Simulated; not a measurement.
# FePt3: a trial structure relaxed

Where does this trial cell of FePt3 go when cell and atoms are let free?

Computed with an electronic-structure code (DFT PBE, scalar-relativistic, plane waves, PAW, unless a step's input says otherwise).

### 1 The starting structure

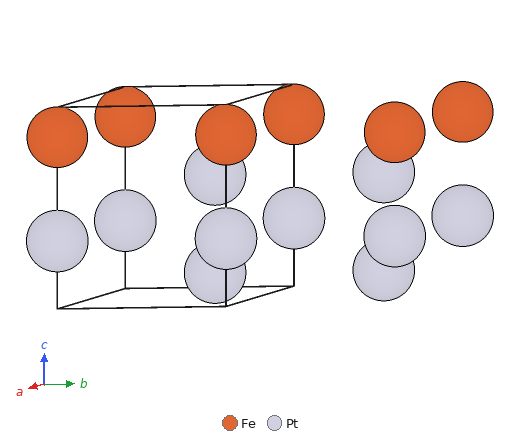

Start, viewed slightly off an axis; iron orange, platinum light grey. 1×2×1 cells are drawn. Atoms on the faces are drawn again on the opposite ones.

Structure file:

```
Fe Pt
1.0
     4.11125    0.00000    0.00000
    -2.05562    3.56044    0.00000
     0.00000    0.00000    4.92704
Fe Pt
1 3
Direct
  0.00000 0.00000 0.85129
  0.33333 0.66667 0.10473
  0.00000 0.00000 0.33652
  0.33333 0.66667 0.59102
```

Recipe of the guess: random cell by space group and Wyckoff sites (P3m1, No. 156). The dimensions are guesses.

### 2 A first look at the guess

The input, input.yaml:

```yaml
crystal:
  lattice:
    - [4.11124597, 0.0, 0.0]
    - [-2.05562299, 3.56044345, 0.0]
    - [0.0, 0.0, 4.92703669]
  atoms:
    - { symbol: Fe, position: [0.0, 0.0, 0.85129187], spin: 4.0 }
    - { symbol: Pt, position: [0.33333333, 0.66666667, 0.10472949] }
    - { symbol: Pt, position: [0.0, 0.0, 0.33651927] }
    - { symbol: Pt, position: [0.33333333, 0.66666667, 0.59101922] }
basis:
  ecutwfc: 420
kpoints:
  mp_grid: { grid: [6, 6, 4] }
hamiltonian:
  xc: pbe
scf:
  occupations: { method: gaussian, width: 0.1 }
  lower_state_search: "off"
output:
  forces: true
  stress: true
  eigenvalues: true
  populations: true
magnetization:
  spin_polarized: true
```

On the command line:

```sh
> dft run input.yaml --threads 4 --pin off --max-ram 8192MiB --backend cpu --events-out ev --progress --plain --runs-dir out
```

Log (excerpt; [...] marks lines left out):

```text
Warning: RAYON_NUM_THREADS=4 ignored (pool sized by the plan → 4); use --threads N
[...]
Pseudopotentials: kind: paw
Pseudopotential: Fe, paw, valence charge 16, recommended cutoff 420 eV (normal), Fe.paw
Pseudopotential: Pt, paw, valence charge 18, recommended cutoff 420 eV (normal), Pt.paw
Functional definition: PBE
[...]
Crystal: 4 atoms, lattice volume = 72.121 Å³
Basis set: ecut = 420 eV, 1397 PW (Γ), exchange–correlation on 60×60×72 points (8 copies of the dense FFT grid, shifted against one another)
Bands: 45, of which v1, the nominal top of the filled ones, is band 35 counted from 1 (34 counted from 0)
Symmetry: 6 space group operations
Space group: P3m1 (ITA 156), of the structure as read, at distance tolerance 4.2e-5 Å
Magnetic group: BNS 156.49 (UNI 1279), of the structure as read, at distance tolerance 4.2e-5 Å
k-points: 24 of 144 (time reversal used)
[...]
Starting moments: Σ|m| = 4 μB on 1 of 4 sites
[...]
SCF iter   1: F=—  HF=-42050.715364 eV  |F-HF|=—  |Δ(HF+E_count)|=         —  Δρ=2.11e-1 (↑5.23e-2 ↓2.11e-1)  dr2=5.68e1  dr2_m=6.87e0  M=2.198 μB ∫|m|=2.263 μB  β_m=0.30  ethr=3.10e-3  ⟨swp⟩=6.1  Hψ=7723  notcnv=0  defer=14
[...]
spin=Collinear: Kerker preconditioning applied to the charge; magnetization (m = ρ↑ − ρ↓) channel mixes plain (no charge-response kernel on spin).
[...]
spin-set hold released at iteration 7 (the charge has settled, or the pull on large starting moments outlasts its swing): the magnetisation degrees of freedom join the quasi-Newton model from the next iteration; the mixer history was flushed
[...]
SCF iter  17: F=-42047.722641 eV  HF=-42047.722642 eV  |F-HF|=5.63e-8  |Δ(HF+E_count)|=   5.46e-8  Δρ=7.02e-6 (↑5.22e-6 ↓7.02e-6)  dr2=9.89e-8  dr2_m=1.19e-8  M=3.875 μB ∫|m|=4.082 μB  ethr=1.43e-10  ⟨swp⟩=9.3  Hψ=9189  notcnv=0
[...]
SCF converged after 17 iterations
Magnetization: 3.8749 μB (36.9375 up, 33.0625 down)
Absolute magnetization: 4.0832 μB (∫|ρ↑−ρ↓|, with the PAW one-centre terms)
Spin contamination: 0.2359 ħ² per cell (⟨S²⟩ above its minimum at these occupations)
Per-site moments (μB) at R_I (Å): [(3.083910154818268, 0.9861774461522388), (0.21215700040691268, 0.98833652844308), (0.27849832145316944, 0.9861774461522388), (0.21685053678414717, 0.98833652844308)]
Free energy (F): -42047.722641 eV
[...]
E sigma→0 (E₀):  -42047.714553 eV
Entropy (-TS):   -0.016176 eV (-4.044 meV/atom)
Fermi energy:    16.608173 eV
[...]
--- Forces (eV/Å), atoms counted from 1 ---
  atom   1  Fe    -0.00000000    -0.00000000    -0.92642951
  atom   2  Pt    -0.00000000     0.00000000    -3.23371464
  atom   3  Pt     0.00000000    -0.00000000     1.26372552
  atom   4  Pt     0.00000000    -0.00000000     2.89642966
[...]
--- Stress (GPa, compression-positive) ---
       -1.077015       0.000000       0.000000
        0.000000      -1.077015      -0.000000
        0.000000      -0.000000      36.039380
  P = ⅓ Tr σ = 11.2951 GPa (112.951 kbar)
--- Band table (eV; the first three rows and the last of 48) ---
[...]
--- Löwdin populations: 4 sites ---
  site symbol       q [e]    m [muB]
     0     Fe     15.4473     3.1684
     1     Pt     17.9987     0.2365
     2     Pt     17.9508     0.2908
     3     Pt     18.0194     0.2385
  spilling = 0.008339 (of n_electrons = 70.000000)
```

Wall time 8.7 s (4 threads of Intel Xeon Platinum 8488C (Sapphire Rapids), shared host); peak memory 0.5 GiB.

By site:

| atom | moment in the atom's sphere (μB) | Löwdin electrons |
| --- | --- | --- |
| Fe1 | 3.08 | 15.45 |
| Pt2 | 0.21 | 18.00 |
| Pt3 | 0.28 | 17.95 |
| Pt4 | 0.22 | 18.02 |

The Löwdin counts miss 0.58 of the 70 electrons, which the atomic orbitals do not span, so they are no charges.

The probe gives pressure 11.3 GPa, largest force 3.23 eV/Å, gap on this mesh none (metal). A guess like this is first relaxed loosely on the coarse mesh.

### 3 Coarse relaxation

Edit input.yaml of step 2 so:

```diff
@@ -26 +26,6 @@
   spin_polarized: true
+relax:
+  adjacent_minimum: "off"
+  f_tol: 0.04
+  max_steps: 70
+  cell: { stress_tol: 0.4 }
```

On the command line:

```sh
> dft run input.yaml --threads 4 --pin off --max-ram 8192MiB --backend cpu --events-out ev --progress --plain --runs-dir out
```

Log:

```text
Warning: RAYON_NUM_THREADS=4 ignored (pool sized by the plan → 4); use --threads N
Engine: dft, x86_64-unknown-linux-gnu
[... 4 set-up lines as earlier in the session ...]
  parameter kappa = 0.804
  parameter beta = 0.06672455060314922
  exchange = pbe_x(kappa = kappa, mu = beta*pi^2/3)
  correlation = pbe_c(beta = beta)
Crystal: 4 atoms, lattice volume = 72.121 Å³
Basis set: ecut = 420 eV, 1397 PW (Γ), exchange–correlation on 60×60×72 points (8 copies of the dense FFT grid, shifted against one another)
Bands: 45, of which v1, the nominal top of the filled ones, is band 35 counted from 1 (34 counted from 0)
[... 2 set-up lines as earlier in the session ...]
Magnetic group: BNS 156.49 (UNI 1279), of the structure as read, at distance tolerance 4.2e-5 Å
k-points: 24 of 144 (time reversal used)
Non-local potential: Fe, projectors of the file, l = 0: 3, l = 1: 2, l = 2: 3, l = 3: 1
Non-local potential: Pt, projectors of the file, l = 0: 3, l = 1: 2, l = 2: 2, l = 3: 1
PAW form: soft (Blöchl's): semilocal exchange-correlation on the pseudo side does not see the compensation charge
PAW one-centre angular grid: Fe, 590 points (default); XC on 64 Gauss nodes
PAW one-centre angular grid: Pt, 590 points (default); XC on 64 Gauss nodes
Initial density: superposition of atomic densities (chi_scale 0.1, normalization cell)
Starting moments: Σ|m| = 4 μB on 1 of 4 sites
Initial wavefunctions: pseudopotential atomic-orbital guess
Functional: x = pbe(κ = 0.804, μ = 0.2195149727645171), c = pbe(β = 0.06672455060314922)
SCF iter   1: F=—  HF=-42050.715364 eV  |F-HF|=—  |Δ(HF+E_count)|=         —  Δρ=2.11e-1 (↑5.23e-2 ↓2.11e-1)  dr2=5.68e1  dr2_m=6.87e0  M=2.198 μB ∫|m|=2.263 μB  β_m=0.30  ethr=3.10e-3  ⟨swp⟩=6.1  Hψ=7723  notcnv=0  defer=14
preconditioner: auto → Kerker (q_TF=auto, 2.715 Å⁻¹)  [metal: Δε(μ)=0.011 eV  Ē_g=8.414 eV  σ=0.100 eV  W_gap=0.06  n_scr=22 (ndim 8)  ℏωp=27.0 eV  f_vac=0.054  D(μ)=7.21/eV (n_scr^D=96)]
spin=Collinear: Kerker preconditioning applied to the charge; magnetization (m = ρ↑ − ρ↓) channel mixes plain (no charge-response kernel on spin).
SCF iter   2: F=—  HF=-42051.411330 eV  |F-HF|=—  |Δ(HF+E_count)|=   6.96e-1  Δρ=1.37e-1 (↑1.37e-1 ↓9.52e-2)  dr2=3.67e1  dr2_m=3.26e-1  M=3.860 μB ∫|m|=3.953 μB  β_m=0.30  ethr=3.10e-3  ⟨swp⟩=3.2  Hψ=4783  notcnv=0  defer=133
SCF iter   3: F=—  HF=-42047.973539 eV  |F-HF|=—  |Δ(HF+E_count)|=    3.44e0  Δρ=3.57e-2 (↑3.48e-2 ↓3.57e-2)  dr2=2.69e0  dr2_m=2.97e-2  M=4.126 μB ∫|m|=4.240 μB  β_m=0.30  ethr=3.10e-3  ⟨swp⟩=2.8  Hψ=4524  notcnv=0  defer=171
SCF iter   4: F=—  HF=-42048.359426 eV  |F-HF|=—  |Δ(HF+E_count)|=   3.86e-1  Δρ=1.25e-1 (↑1.84e-2 ↓1.25e-1)  dr2=1.64e1  dr2_m=2.16e0  M=3.046 μB ∫|m|=3.182 μB  β_m=0.30  ethr=3.10e-3  ⟨swp⟩=2.6  Hψ=4195  notcnv=0  defer=172
SCF iter   5: F=—  HF=-42047.885819 eV  |F-HF|=—  |Δ(HF+E_count)|=   4.74e-1  Δρ=3.66e-2 (↑2.49e-2 ↓3.66e-2)  dr2=3.35e0  dr2_m=3.15e-2  M=4.209 μB ∫|m|=4.374 μB  β_m=0.30  ethr=3.10e-3  ⟨swp⟩=2.4  Hψ=3719  notcnv=0  defer=159
SCF iter   6: F=—  HF=-42047.674163 eV  |F-HF|=—  |Δ(HF+E_count)|=   2.12e-1  Δρ=1.66e-2 (↑1.13e-2 ↓1.66e-2)  dr2=3.93e-2  dr2_m=1.19e-1  M=3.904 μB ∫|m|=4.081 μB  β_m=0.30  ethr=3.10e-3  ⟨swp⟩=2.0  Hψ=2713  notcnv=0  defer=160
SCF iter   7: F=—  HF=-42047.691330 eV  |F-HF|=—  |Δ(HF+E_count)|=   1.72e-2  Δρ=9.99e-3 (↑9.42e-3 ↓9.99e-3)  dr2=7.59e-3  dr2_m=5.79e-2  M=3.908 μB ∫|m|=4.094 μB  β_m=0.30  ethr=5.61e-5  ⟨swp⟩=2.1  Hψ=2747  notcnv=0  defer=161
Mixer restart at iter 7: flushing history
spin-set hold released at iteration 7 (the charge has settled, or the pull on large starting moments outlasts its swing): the magnetisation degrees of freedom join the quasi-Newton model from the next iteration; the mixer history was flushed
SCF iter   8: F=—  HF=-42047.704606 eV  |F-HF|=—  |Δ(HF+E_count)|=   1.33e-2  Δρ=1.33e-2 (↑6.26e-3 ↓1.33e-2)  dr2=4.51e-2  dr2_m=6.13e-2  M=3.870 μB ∫|m|=4.060 μB  β_m=0.65  ethr=1.08e-5  ⟨swp⟩=2.2  Hψ=3086  notcnv=0  defer=161
SCF iter   9: F=—  HF=-42047.722760 eV  |F-HF|=—  |Δ(HF+E_count)|=   1.82e-2  Δρ=6.63e-3 (↑6.63e-3 ↓3.51e-3)  dr2=6.56e-2  dr2_m=2.99e-3  M=3.898 μB ∫|m|=4.101 μB  β_m=0.66  ethr=1.08e-5  ⟨swp⟩=2.0  Hψ=3825  notcnv=0  defer=161
SCF iter  10: F=—  HF=-42047.722351 eV  |F-HF|=—  |Δ(HF+E_count)|=   4.10e-4  Δρ=1.24e-3 (↑6.81e-4 ↓1.24e-3)  dr2=1.09e-3  dr2_m=2.55e-4  M=3.866 μB ∫|m|=4.074 μB  β_m=0.77  ethr=1.08e-5  ⟨swp⟩=2.0  Hψ=3846  notcnv=0  defer=158
SCF iter  11: F=—  HF=-42047.722573 eV  |F-HF|=—  |Δ(HF+E_count)|=   2.22e-4  Δρ=4.86e-4 (↑3.74e-4 ↓4.86e-4)  dr2=4.79e-4  dr2_m=1.65e-5  M=3.872 μB ∫|m|=4.078 μB  β_m=0.82  ethr=1.56e-6  ⟨swp⟩=2.1  Hψ=2936  notcnv=0  defer=158
SCF iter  12: F=—  HF=-42047.722550 eV  |F-HF|=—  |Δ(HF+E_count)|=   2.29e-5  Δρ=1.51e-4 (↑1.51e-4 ↓1.50e-4)  dr2=6.69e-5  dr2_m=2.21e-6  M=3.873 μB ∫|m|=4.080 μB  β_m=0.91  ethr=6.84e-7  ⟨swp⟩=1.8  Hψ=2574  notcnv=0  defer=158
SCF iter  13: F=—  HF=-42047.722642 eV  |F-HF|=—  |Δ(HF+E_count)|=   9.19e-5  Δρ=1.34e-4 (↑1.19e-4 ↓1.34e-4)  dr2=5.14e-5  dr2_m=7.81e-7  M=3.874 μB ∫|m|=4.081 μB  β_m=0.90  ethr=9.55e-8  ⟨swp⟩=2.0  Hψ=3393  notcnv=0  defer=158
SCF iter  14: F=—  HF=-42047.722643 eV  |F-HF|=—  |Δ(HF+E_count)|=   1.18e-6  Δρ=1.59e-4 (↑4.80e-5 ↓1.59e-4)  dr2=4.07e-5  dr2_m=2.20e-6  M=3.875 μB ∫|m|=4.081 μB  β_m=0.95  ethr=7.35e-8  ⟨swp⟩=1.0  Hψ=1994  notcnv=0  defer=158
SCF iter  15: F=—  HF=-42047.722641 eV  |F-HF|=—  |Δ(HF+E_count)|=   1.44e-6  Δρ=3.06e-5 (↑1.42e-5 ↓3.06e-5)  dr2=5.94e-7  dr2_m=2.43e-7  M=3.875 μB ∫|m|=4.082 μB  β_m=0.90  ethr=5.81e-8  ⟨swp⟩=1.0  Hψ=1990  notcnv=0  defer=158
SCF iter  16: F=—  HF=-42047.722642 eV  |F-HF|=—  |Δ(HF+E_count)|=   2.14e-7  Δρ=3.22e-5 (↑1.60e-5 ↓3.22e-5)  dr2=1.61e-6  dr2_m=1.06e-7  M=3.875 μB ∫|m|=4.082 μB  β_m=0.90  ethr=8.48e-10  ⟨swp⟩=2.0  Hψ=3222  notcnv=0  defer=158
SCF iter  17: F=-42047.722641 eV  HF=-42047.722642 eV  |F-HF|=5.66e-8  |Δ(HF+E_count)|=   5.45e-8  Δρ=7.04e-6 (↑5.23e-6 ↓7.04e-6)  dr2=9.94e-8  dr2_m=1.20e-8  M=3.875 μB ∫|m|=4.082 μB  ethr=1.43e-10  ⟨swp⟩=9.3  Hψ=9188  notcnv=0
SCF 1 converged in 17 iterations: F = -42047.722641 eV  dr2 = 9.94e-8
relax step   1: F+E_penalty+E_count = -42047.72264145 eV  Δ(F+E_penalty+E_count) = +0.000e0 eV  max|allowed force component| = 3.234e0 eV/Å  Δτ_max = 0.0000 Å  P = +11.295 GPa  Ω = 72.121 Å³  (17 SCF iters, dr2 threshold 1.00e-7 eV, accepted)
[... from here on, the SCF cycles and remarks between the steps are left out ...]
relax step   2: F+E_penalty+E_count = -42048.36809550 eV  Δ(F+E_penalty+E_count) = -6.455e-1 eV  max|allowed force component| = 4.551e-1 eV/Å  Δτ_max = 0.0767 Å  P = -0.661 GPa  Ω = 74.559 Å³  energy of the carried Pulay correction = -1.062e-3 eV  (13 SCF iters, dr2 threshold 4.00e-7 eV, accepted)
relax step   3: F+E_penalty+E_count = -42048.52022603 eV  Δ(F+E_penalty+E_count) = -1.521e-1 eV  max|allowed force component| = 3.364e-1 eV/Å  Δτ_max = 0.0117 Å  P = +1.083 GPa  Ω = 72.748 Å³  energy of the carried Pulay correction = -2.767e-4 eV  (13 SCF iters, dr2 threshold 4.00e-7 eV, accepted)
relax step   4: F+E_penalty+E_count = -42048.58923409 eV  Δ(F+E_penalty+E_count) = -6.901e-2 eV  max|allowed force component| = 3.247e-1 eV/Å  Δτ_max = 0.0086 Å  P = +1.043 GPa  Ω = 71.653 Å³  energy of the carried Pulay correction = +2.084e-4 eV  (9 SCF iters, dr2 threshold 4.00e-7 eV, accepted)
relax step   5: F+E_penalty+E_count = -42048.59440288 eV  Δ(F+E_penalty+E_count) = -5.169e-3 eV  max|allowed force component| = 1.999e-1 eV/Å  Δτ_max = 0.0080 Å  P = +0.438 GPa  Ω = 71.798 Å³  energy of the carried Pulay correction = +1.436e-4 eV  (7 SCF iters, dr2 threshold 4.00e-7 eV, accepted)
relax step   6: F+E_penalty+E_count = -42048.59657116 eV  Δ(F+E_penalty+E_count) = -2.168e-3 eV  max|allowed force component| = 6.844e-3 eV/Å  Δτ_max = 0.0131 Å  P = -0.107 GPa  Ω = 71.889 Å³  energy of the carried Pulay correction = +1.030e-4 eV  (7 SCF iters, dr2 threshold 4.00e-7 eV, accepted)
relax step   7: F+E_penalty+E_count = -42048.60140990 eV  Δ(F+E_penalty+E_count) = -4.839e-3 eV  max|allowed force component| = 6.974e-3 eV/Å  Δτ_max = 0.0000 Å  P = +0.076 GPa  Ω = 71.889 Å³  stress off target by 2.45e-1 GPa  SCF on the basis re-selected at this cell (its energy is not comparable with the rows above)  (8 SCF iters)
basis re-selected at this cell: Δ(F+E_penalty+E_count) = -4.839e-3 eV, ΔP = +0.183 GPa vs the last step (what re-selecting the basis moved, of the pressure what is left beyond the Pulay correction that the steps carried, after the strain that the cell walked since its last selection, with what the two solves' SCF thresholds leave and, on support functions, any second-order correction that the steps lacked; it is no measure of the basis error at this ecutwfc). The dense FFT grid was sized anew with the basis: this SCF ran on 27×27×40 points, the steps before it on 30×30×36, so part of this shift can come from that change (see relax.cell in the input reference). This SCF's stress stands 2.45e-1 GPa from its target on what of the cell is left free (relax.cell.stress_tol is 4.00e-1 GPa) and its largest allowed force component is 6.97e-3 eV/Å (relax.f_tol is 4.00e-2 eV/Å): within both
SCF converged after 8 iterations
Magnetization: 4.2482 μB (37.1241 up, 32.8759 down)
Absolute magnetization: 4.4105 μB (∫|ρ↑−ρ↓|, with the PAW one-centre terms)
Spin contamination: 0.2165 ħ² per cell (⟨S²⟩ above its minimum at these occupations)
Per-site moments (μB) at R_I (Å): [(3.261876283069034, 1.0743694525483525), (0.3560046236058032, 1.0743694525483525), (0.24137941038169466, 1.09755523061825), (0.35589281769187736, 1.0744968041757637)]
Free energy (F): -42048.601410 eV
Harris-Foulkes:  -42048.601410 eV  (|F-HF|=1.02e-10)
Internal energy: -42048.578159 eV  (E = F + TS)
E sigma→0 (E₀):  -42048.589785 eV
Entropy (-TS):   -0.023251 eV (-5.813 meV/atom)
Fermi energy:    16.608061 eV
--- Per-component energies (eV) ---
  E_band       = -985.737977
  E_kinetic    = 2255.279284
  E_local      = -8456.773130  (includes V_loc(G=0)·N_el)
  E_nonlocal   = 823.687704
  E_hartree    = 3308.514018
  E_xc         = -899.666538
  E_vxc        = -1055.305019  (∫ρ·V_xc dr)
  E_paw        = -29731.313682  (= ΣΔE_a)
  E_vpaw       = -1169.656830  (= ΣTr[D̂ρ^β])
  E_aug_tail   = 0.001433  (compensation charges beyond the density's cutoff)
  E_ewald      = -9348.307248
  E_smearing   = -0.023251  (= −TS)
  E_closure    = 0.000000  (closes the sum)
  Σ components = -42048.601410   (vs F -42048.601410, Δ=0.00e0)
--- Forces (eV/Å), atoms counted from 1 ---
  atom   1  Fe     0.00000000     0.00000000    -0.00101130
  atom   2  Pt    -0.00000000    -0.00000000     0.00697387
  atom   3  Pt     0.00000000     0.00000000    -0.00136327
  atom   4  Pt    -0.00000000    -0.00000000    -0.00460162
  max |Σ_I F_I| component: 2.32e-6 eV/Å
--- Stress (GPa, compression-positive) ---
       -0.008130       0.000000      -0.000000
        0.000000      -0.008130      -0.000000
       -0.000000      -0.000000       0.245319
  P = ⅓ Tr σ = 0.0764 GPa (0.764 kbar)
--- Band table (eV; the first three rows and the last of 48) ---
  k-point 0 ↑: bands = ["-81.6956", "-81.6769", "-81.5205", "-72.8352", "-38.8675", "-38.8675", "-38.8480", "-36.1523", "-35.9770", "-35.9770", "-35.9155", "-35.8865", "-35.8865", "-35.7369", "-35.6853", "-35.6853", "8.2103", "10.5321", "11.2034", "11.2034", "11.4302", "11.4302", "12.5205", "12.9276", "13.0009", "13.0009", "13.4151", "13.4151", "13.6911", "13.6911", "13.7070", "15.6954", "15.6954", "15.9383", "15.9383", "16.7946", "16.7946", "17.6248", "18.9813", "24.5247", "24.5247", "26.6958", "27.7817", "27.7817", "27.7891"]
[... 3 lines left out ...]
--- Relaxed structure (6 steps of the walk, 6 accepted, 1 SCFs on fresh bases) ---
  F+E_penalty+E_count = -42048.60140990 eV   max|allowed force component| = 6.974e-3 eV/Å   (the final SCF, on the basis selected at the relaxed cell)
  cell:  # Å, volume = 71.8891 Å³
    - [3.896684659198527, 2.7360951297068428e-9, 3.02449973872163e-17]
    - [-1.9483423319687916, 3.374627904034985, -2.2683748038879586e-17]
    - [3.6246484145933734e-17, -1.0463458659723537e-17, 5.466912573464772]
  atoms:
    - { symbol: Fe, position: [-1.9191143680158934e-17, -8.976887938739694e-18, 0.845922594469414] }
    - { symbol: Pt, position: [0.33333333333333326, 0.6666666666666665, 0.08597168580715073] }
    - { symbol: Pt, position: [-1.730217675537965e-17, -9.73247470846762e-18, 0.3459041265104739] }
    - { symbol: Pt, position: [0.3333333333333333, 0.6666666666666665, 0.6057614432129614] }
--- Löwdin populations: 4 sites ---
  site symbol       q [e]    m [muB]
     0     Fe     15.4154     3.2929
     1     Pt     18.0169     0.3915
     2     Pt     17.9843     0.2223
     3     Pt     18.0168     0.3913
  spilling = 0.008094 (of n_electrons = 70.000000)
```

It took 38 s on 4 threads of Intel Xeon Platinum 8488C (Sapphire Rapids), shared host; peak memory 0.53 GiB.

The steps of the relaxation:

| step | E - E(step 1) (eV/cell) | largest force component (eV/Å) | pressure (GPa) | volume (Å³) |
| --- | --- | --- | --- | --- |
| 1 | 0.0000 | 3.2337 | 11.30 | 72.12 |
| 2 | -0.6455 | 0.4551 | -0.66 | 74.56 |
| 3 | -0.7976 | 0.3364 | 1.08 | 72.75 |
| 4 | -0.8666 | 0.3247 | 1.04 | 71.65 |
| 5 | -0.8718 | 0.1999 | 0.44 | 71.80 |
| 6 | -0.8739 | 0.0068 | -0.11 | 71.89 |
| 7 | -0.8788 | 0.0070 | 0.08 | 71.89 |

Step 1 is the start. Step 7 repeats the geometry before it on a plane-wave basis chosen anew for that cell, so its energy need not be comparable with the rows above.

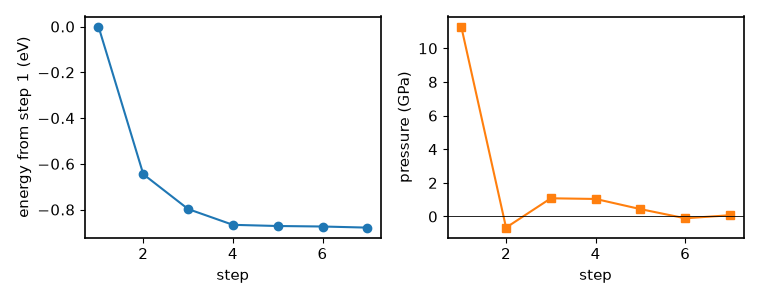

Energy and pressure along the relaxation.

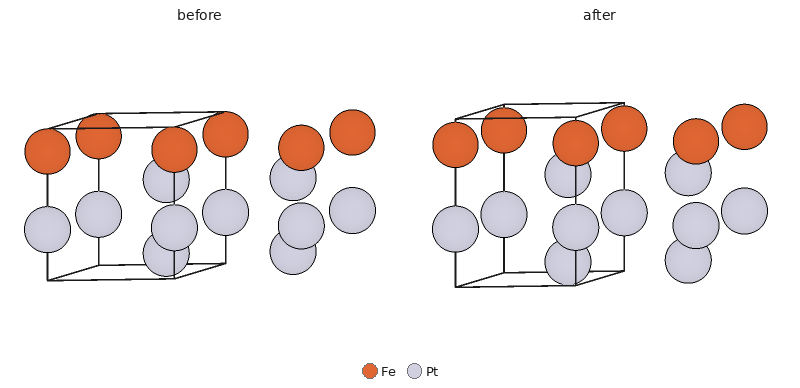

The structure before (left) and after (right) the relaxation, drawn at the same scale.

|  | before | after | change |
| --- | --- | --- | --- |
| a (Å) | 4.111 | 3.897 | -5.2 % |
| b (Å) | 4.111 | 3.897 | -5.2 % |
| c (Å) | 4.927 | 5.467 | +11.0 % |
| volume (Å³/atom) | 18.03 | 17.97 | -0.3 % |
| shortest distance (Å) | 2.391 | 2.605 | +8.9 % |
| space group (0.01 Å) | P3m1 | P-6m2 | changed |

Site by site:

| atom | moment in the atom's sphere (μB) | Löwdin electrons |
| --- | --- | --- |
| Fe1 | 3.26 | 15.42 |
| Pt2 | 0.36 | 18.02 |
| Pt3 | 0.24 | 17.98 |
| Pt4 | 0.36 | 18.02 |

The Löwdin counts miss 0.57 of the 70 electrons, which the atomic orbitals do not span, so they are no charges.

(Part 1 of 2 ends here.)
